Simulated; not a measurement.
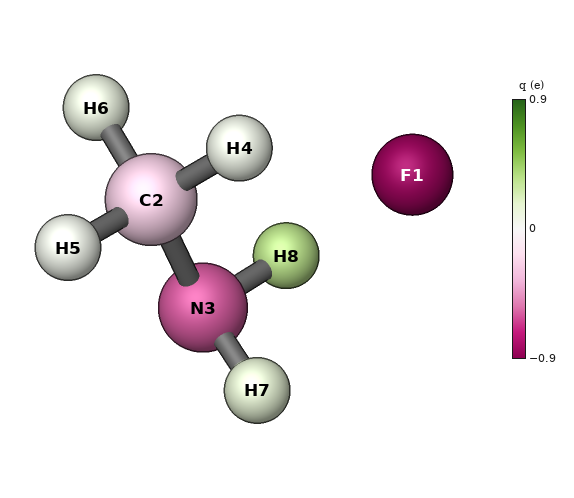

Atoms are coloured by their Mulliken charges. Charge −1, singlet. The geometry was computed by an optimisation with PBE0-D4/def2-TZVP. Properties computed with RKS PBE0-D4/def2-TZVP.

> Which atom carries the highest charge (most positive or least negative)?

H8 (0.34 e).

> And the lowest?

F1 (−0.86 e).

List the Mulliken charges.

```tsv
atom	value (e)
F1	−0.86
C2	−0.24
N3	−0.58
H4	0.06
H5	0.05
H6	0.09
H7	0.14
H8	0.34
```

Mulliken values depend strongly on the basis set and can even reverse the polarity of a bond.

Timing: the PBE0-D4/def2-TZVP vibrational analysis behind this (8 atoms in its input) needed 48 s of wall time on 2 threads of Arm Neoverse V1. The host was shared, so the time is rough. The program was a development build.
